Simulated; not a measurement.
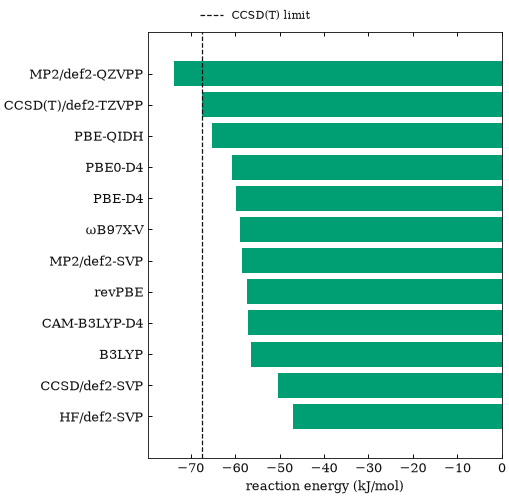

Electronic reaction energy of C₂H₆B₂O (CC1BOB1) + GeH₄ ([GeH4]) → CH₆B₂GeO ([GeH3][CH]1BOB1) + CH₄ (C) (SMILES in brackets) at several levels (functionals in def2-TZVPP unless a basis is named), isolated molecules at PBE0-D4 triple-zeta geometries, minima by their frequencies, no zero-point or thermal terms. The line is frozen-core CCSD(T) at the basis limit (MP2 extrapolated from triple and quadruple zeta, plus CCSD(T) less MP2 in a smaller set). PBE-QIDH holds a correlation term that converges slowly with the basis, so part of the distance to the limit is basis error. No dispersion term is added to PBE-QIDH, revPBE and B3LYP. The distance of MP2/def2-QZVPP, CCSD(T)/def2-TZVPP, MP2/def2-SVP, CCSD/def2-SVP and HF/def2-SVP to the limit includes basis error.

**Which level comes closest to the line (CCSD(T) limit), and which misses most?**

Closest CCSD(T)/def2-TZVPP (−67.4 kJ/mol), against −67.5 kJ/mol; farthest HF/def2-SVP (−47.1 kJ/mol).

**What range do the values span, the line included?**

From −73.8 kJ/mol (MP2/def2-QZVPP) to −47.1 kJ/mol (HF/def2-SVP).

Caveats: no scalar relativity up to krypton; outer-core shells are correlated without core-valence functions, which makes the correlated values less sure.
